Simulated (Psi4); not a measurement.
Excited-state calculation of Cu₂

System: Cu₂.
Method: TDA (BHLYP)/def2-SVP, RKS (Psi4 1.11).

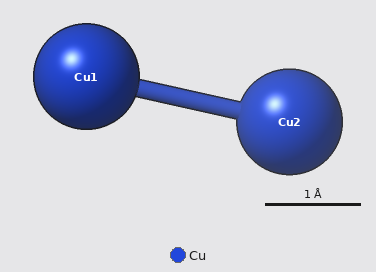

*The input geometry (ball-and-stick view, seen at an oblique angle; atoms are numbered from 1 in the order of the input). Sticks mark near contacts.*

**Input file (input.inp)**
```python
memory 1600 mb

molecule {
  0 1
  Cu     0.00000000     0.00000000     0.00000000
  Cu     0.00000000     0.00000000     4.19462508
  units au
  symmetry c1
}

set {
  basis def2-SVP
  puream true
  scf_type pk
  dft_radial_points 99
  dft_spherical_points 590
  save_jk true
}

from psi4.driver.procrouting.response.scf_response import tdscf_excitations
e_tot, wfn = energy('bhhlyp', return_wfn=True)
states = tdscf_excitations(wfn, states=2, tda=True)
print_variables()
```

Launch command:
```bash
psi4 -n 1 input.inp input.out
```

**Log**
```
Psi4 1.11 release

   => Loading Basis Set <=

    Name: DEF2-SVP
    Role: ORBITAL
    Keyword: BASIS

         ---------------------------------------------------------
                                   SCF
                              RKS Reference
                        1 Threads,   1525 MiB Core
         ---------------------------------------------------------

  ==> Geometry <==

    Molecular point group: c1
    Full point group: D_inf_h

    Geometry (in Bohr), charge = 0, multiplicity = 1:

       Center              X                  Y                   Z               Mass
    ------------   -----------------  -----------------  -----------------  -----------------
         CU           0.000000000000     0.000000000000    -2.097312540000    62.929597720000
         CU           0.000000000000     0.000000000000     2.097312540000    62.929597720000

  Running in c1 symmetry.

  Rotational constants: A = ************  B =      0.10874  C =      0.10874 [cm^-1]
  Rotational constants: A = ************  B =   3259.89548  C =   3259.89548 [MHz]
  Nuclear repulsion =  200.494676868713157

  Charge       = 0
  Multiplicity = 1
  Electrons    = 58
  Nalpha       = 29
  Nbeta        = 29

  ==> Algorithm <==

  SCF Algorithm Type is PK.
  DIIS enabled.
  MOM disabled.
  Fractional occupation disabled.
  Guess Type is SAD.
  Energy threshold   = 1.00e-06
  Density threshold  = 1.00e-06
  Integral threshold = 1.00e-12

  ==> Primary Basis <==

  Basis Set: DEF2-SVP
    Blend: DEF2-SVP
    Number of shells: 22
    Number of basis functions: 62
    Number of Cartesian functions: 72
    Spherical Harmonics?: true
    Max angular momentum: 3

  ==> DFT Potential <==

   => LibXC <=

    Version 7.1.2

   => Composite Functional: BHANDHLYP <=

    BHandHLYP Hyb-GGA Exchange-Correlation Functional

    Defined through Gaussian implementation.

    Deriv               =              1
    GGA                 =           TRUE
    Meta                =          FALSE

    Exchange Hybrid     =           TRUE
    MP2 Hybrid          =          FALSE

   => Exchange Functionals <=

    0.5000         Becke 88

   => Exact (HF) Exchange <=

    0.5000               HF

   => Correlation Functionals <=

    1.0000   Lee, Yang & Parr

   => LibXC Density Thresholds  <==

    XC_HYB_GGA_XC_BHANDHLYP:  1.00E-15

   => Molecular Quadrature <=

    Radial Scheme          =       TREUTLER
    Pruning Scheme         =           NONE
    Nuclear Scheme         =       TREUTLER

    Blocking Scheme        =         OCTREE
    BS radius alpha        =              1
    Pruning alpha          =              1
    Radial Points          =             99
    Spherical Points       =            590
    Total Points           =         109916
    Total Blocks           =            972
    Max Points             =            255
    Max Functions          =             57
    Weights Tolerance      =       1.00E-15

  ==> Integral Setup <==

  Using in-core PK algorithm.
   Calculation information:
      Number of atoms:                   2
      Number of AO shells:              22
      Number of primitives:             58
      Number of atomic orbitals:        72
      Number of basis functions:        62

      Integral cutoff                 1.00e-12
      Number of threads:                 1

  Performing in-core PK
  Using 3816162 doubles for integral storage.
  We computed 28304 shell quartets total.
  Whereas there are 32131 unique shell quartets.

  ==> DiskJK: Disk-Based J/K Matrices <==

    J tasked:                  Yes
    K tasked:                  Yes
    wK tasked:                  No
    Memory [MiB]:             1010
    Schwarz Cutoff:          1E-12

  Cached 100.0% of DFT collocation blocks in 0.130 [GiB].

  Minimum eigenvalue in the overlap matrix is 4.0346286333E-02.
  Reciprocal condition number of the overlap matrix is 1.2304769545E-02.
    Using symmetric orthogonalization.

  ==> Pre-Iterations <==

  SCF Guess: Superposition of Atomic Densities via on-the-fly atomic UHF (no occupation information).

   -------------------------
    Irrep   Nso     Nmo
   -------------------------
     A         62      62
   -------------------------
    Total      62      62
   -------------------------

  ==> Iterations <==

                        Total Energy        Delta E     RMS |[F,P]|

   @RKS iter SAD: -3274.42433547266364   -3.27442e+03   0.00000e+00
   @RKS iter   1: -3276.71403701145573   -2.28970e+00   4.56880e-02 DIIS/ADIIS
   @RKS iter   2: -3236.99140016896490    3.97226e+01   8.74898e-02 DIIS/ADIIS
   @RKS iter   3: -3280.08827792932107   -4.30969e+01   1.84509e-02 DIIS/ADIIS
   @RKS iter   4: -3280.43055509399119   -3.42277e-01   2.41386e-03 DIIS/ADIIS
   @RKS iter   5: -3280.42509436383489    5.46073e-03   3.21802e-03 DIIS/ADIIS
   @RKS iter   6: -3280.43593118344234   -1.08368e-02   5.60618e-04 DIIS/ADIIS
   @RKS iter   7: -3280.43630194121624   -3.70758e-04   4.06686e-05 DIIS
   @RKS iter   8: -3280.43631013871800   -8.19750e-06   1.89107e-05 DIIS
   @RKS iter   9: -3280.43631212932314   -1.99061e-06   1.50182e-06 DIIS
   @RKS iter  10: -3280.43631215027426   -2.09511e-08   7.88543e-07 DIIS
  Energy and wave function converged.

  ==> Post-Iterations <==

   Electrons on quadrature grid:
      Ntotal   =   58.0000004190 ; deviation = 4.190e-07

    Orbital Energies [Eh]
    ---------------------

    Doubly Occupied:

       1A   -325.177280     2A   -325.177252     3A    -39.535297
       4A    -39.535281     5A    -34.598361     6A    -34.598357
       7A    -34.597688     8A    -34.597688     9A    -34.597664
      10A    -34.597664    11A     -4.519012    12A     -4.518248
      13A     -2.951126    14A     -2.944814    15A     -2.943681
      16A     -2.943681    17A     -2.943141    18A     -2.943141
      19A     -0.345122    20A     -0.334120    21A     -0.334120
      22A     -0.316034    23A     -0.316034    24A     -0.309516
      25A     -0.309516    26A     -0.297617    27A     -0.297617
      28A     -0.290410    29A     -0.214552

    Virtual:

      30A     -0.043055    31A      0.070419    32A      0.109932
      33A      0.109932    34A      0.129721    35A      0.168252
      36A      0.237389    37A      0.237389    38A      0.480286
      39A      1.054381    40A      1.054381    41A      1.137611
      42A      1.137612    43A      1.166529    44A      1.223422
      45A      1.223423    46A      1.430157    47A      1.430157
      48A      1.827018    49A      6.036628    50A      6.036628
      51A      6.037113    52A      6.037731    53A      6.037732
      54A      6.037786    55A      6.037787    56A      6.038853
      57A      6.038853    58A      6.040746    59A      6.040746
      60A      6.040755    61A      6.040755    62A      6.059065

    Final Occupation by Irrep:
              A
    DOCC [    29 ]
    NA   [    29 ]
    NB   [    29 ]

  @RKS Final Energy: -3280.43631215027426

   => Energetics <=

    Nuclear Repulsion Energy =            200.4946768687131566
    One-Electron Energy =               -4979.0218255370391489
    Two-Electron Energy =                1566.8503169404525579
    DFT Exchange-Correlation Energy =     -68.7594804224008413
    Empirical Dispersion Energy =           0.0000000000000000
    VV10 Nonlocal Energy =                  0.0000000000000000
    Total Energy =                      -3280.4363121502742615

Computation Completed

Properties will be evaluated at   0.000000,   0.000000,   0.000000 [a0]

Properties computed using the SCF density matrix

 Multipole Moments:

 ------------------------------------------------------------------------------------
     Multipole            Electronic (a.u.)      Nuclear  (a.u.)        Total (a.u.)
 ------------------------------------------------------------------------------------

 L = 1.  Multiply by 2.5417464519 to convert [e a0] to [Debye]
 Dipole X            :          0.0000000            0.0000000            0.0000000
 Dipole Y            :          0.0000000            0.0000000            0.0000000
 Dipole Z            :         -0.0000000            0.0000000           -0.0000000
 Magnitude           :                                                    0.0000000

 ------------------------------------------------------------------------------------

	total time  =          5 seconds =       0.08 minutes

******************************************************************************************
**********                               WARNING                                **********
**********       The names of excited state variables changed between 1.5       **********
**********     and 1.6. For a quick solution, remove the symmetry specifier     **********
**********   from the variable name. For full details, see 'Notes on Psivars'   **********
**********                        in the documentation.                         **********
******************************************************************************************

         ---------------------------------------------------------
                         TDSCF excitation energies
         ---------------------------------------------------------

  ==> Options <==

     Residual threshold  : 1.0000e-04
     Initial guess       : denominators
     Reference           : RHF
     Solver type         : TDA (Davidson)

  ==> Requested Excitations <==

      2 singlet states with A symmetry

  ==> Seeking the lowest 2 singlet states with A symmetry

                         Generalized Davidson Solver

  ==> Options <==

    Max number of iterations        = 60
    Eigenvector tolerance           = 1.0000e-04
    Max number of expansion vectors = 400

  => Iterations <=
                           Max[D[value]]     Max[|R|]   # vectors
  DavidsonSolver iter   1:   1.36225e-01  8.73267e-02      8
  DavidsonSolver iter   2:   1.29885e-02  6.65866e-02     10
  DavidsonSolver iter   3:   4.34175e-03  2.63722e-02     12
  DavidsonSolver iter   4:   1.01107e-03  1.23272e-02     14
  DavidsonSolver iter   5:   1.16144e-04  6.82132e-03     16
  DavidsonSolver iter   6:   2.05216e-05  8.42533e-04     18
  DavidsonSolver iter   7:   5.05058e-07  1.55319e-04     19
  DavidsonSolver iter   8:   1.98971e-08  4.08708e-05     20      Converged

******************************************************************************************
**********                               WARNING                                **********
**********  Length-gauge rotatory strengths are **NOT** gauge-origin invariant  **********
******************************************************************************************

                                    Excitation Energy         Total Energy        Oscillator Strength             Rotatory Strength
     #   Sym: GS->ES (Trans)        au              eV              au          au (length)    au (velocity)    au (length)    au (velocity)
    ---- -------------------- --------------- --------------- --------------- --------------- --------------- --------------- ---------------
     1        A->A (1 A)       0.11737         3.19369        -3280.31895      0.4905          0.0296          0.0000          0.0000
     2        A->A (1 A)       0.12210         3.32252        -3280.31421      0.0000          0.0000         -0.0000         -0.0000

Contributing excitations
Only contributions with abs(coeff) > 1.00e-01 will be printed:

Excited State    1 (1 A):   0.11737 au   388.22 nm f = 0.4905
  Sums of squares: Xssq =  1.000000e+00
     19a  ->  30a    -0.282834 ( 7.999%)
     26a  ->  32a    -0.102000 ( 1.040%)
     27a  ->  33a    -0.102000 ( 1.040%)
     28a  ->  31a    -0.121051 ( 1.465%)
     28a  ->  35a     0.130243 ( 1.696%)
     29a  ->  30a     0.927110 (85.953%)

Excited State    2 (1 A):   0.12210 au   373.16 nm f = 0.0000
  Sums of squares: Xssq =  1.000000e+00
     19a  ->  35a    -0.134867 ( 1.819%)
     28a  ->  30a     0.966966 (93.502%)
     28a  ->  34a     0.188998 ( 3.572%)

******************************************************************************************
**********                               WARNING                                **********
**********       The names of excited state variables changed between 1.5       **********
**********     and 1.6. For a quick solution, remove the symmetry specifier     **********
**********   from the variable name. For full details, see 'Notes on Psivars'   **********
**********                        in the documentation.                         **********
******************************************************************************************

  Variable Map:
  ----------------------------------------------------------------------------
  "CURRENT ENERGY"              =>   -3280.436312150274
  "CURRENT REFERENCE ENERGY"    =>   -3280.436312150274
  "DD SOLVATION ENERGY"         =>       0.000000000000
  "DFT FUNCTIONAL TOTAL ENERGY" =>   -3280.436312150274
  "DFT TOTAL ENERGY"            =>   -3280.436312150274
  "DFT VV10 ENERGY"             =>       0.000000000000
  "DFT XC ENERGY"               =>     -68.759480422401
  "GRID ELECTRONS ALPHA"        =>      29.000000209498
  "GRID ELECTRONS BETA"         =>      29.000000209498
  "GRID ELECTRONS TOTAL"        =>      58.000000418997
  "NUCLEAR REPULSION ENERGY"    =>     200.494676868713
  "ONE-ELECTRON ENERGY"         =>   -4979.021825537039
  "PCM POLARIZATION ENERGY"     =>       0.000000000000
  "PE ENERGY"                   =>       0.000000000000
  "SCF ITERATION ENERGY"        =>   -3280.436312150274
  "SCF ITERATIONS"              =>      10.000000000000
  "SCF TOTAL ENERGY"            =>   -3280.436312150274
  "TWO-ELECTRON ENERGY"         =>    1566.850316940453
  "XC GRID RADIAL POINTS"       =>      99.000000000000
  "XC GRID SPHERICAL POINTS"    =>     590.000000000000
  "XC GRID TOTAL POINTS"        =>  109916.000000000000

  Array Variable Map:
  ----------------------------------------------------------------------------
  "CURRENT DIPOLE"              =>       0.000000000000 ... -0.000000000023 1 by 3
  "SCF DIPOLE"                  =>       0.000000000000 ... -0.000000000023 1 by 3
  "SCF TOTAL ENERGIES"          =>   -3274.424335472664 ... -3280.436312150274 1 by 11

    Psi4 run time: 0:00:08.85
```

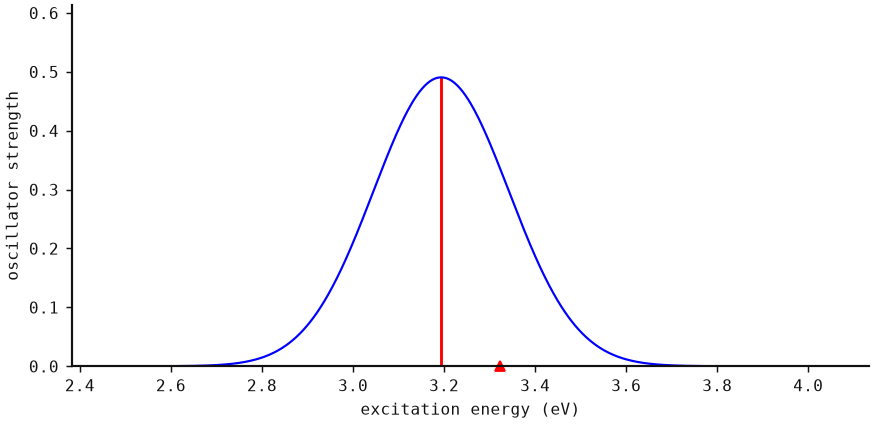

*Computed excitations as sticks (degenerate states added up, dark ones marked on the axis), with a Gaussian envelope of 0.35 eV full width at half maximum, scaled to the tallest.*

Of the 2 states the lowest lies at 3.19 eV (f = 0.491); the strongest line is at 3.19 eV, or 388 nm (f = 0.491).

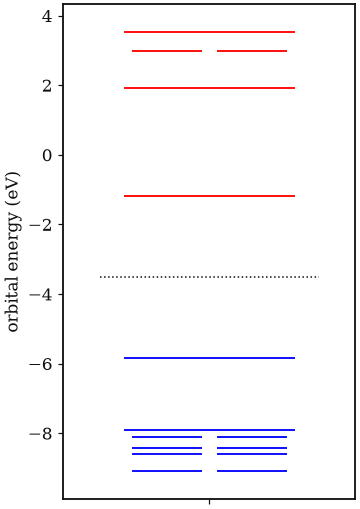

*Orbital energies near the frontier; the dotted line parts filled from empty levels, and levels within 0.02 eV of each other stand side by side.*

Highest filled −5.84 eV, lowest empty −1.17 eV, 4.67 eV apart.

**Key numbers**

- outcome: converged
- total energy: −3280.436312 hartree
- basis functions: 62
- HOMO: −5.84 eV
- LUMO: −1.17 eV
- dipole moment: 0.00 D
- lowest excitation: 3.19 eV
- hardware: 1 thread of Intel Xeon @ 2.50GHz (Skylake/Cascade Lake), 192 GiB of memory available, shared host
- wall time: 11 s
- peak memory: 0.38 GiB
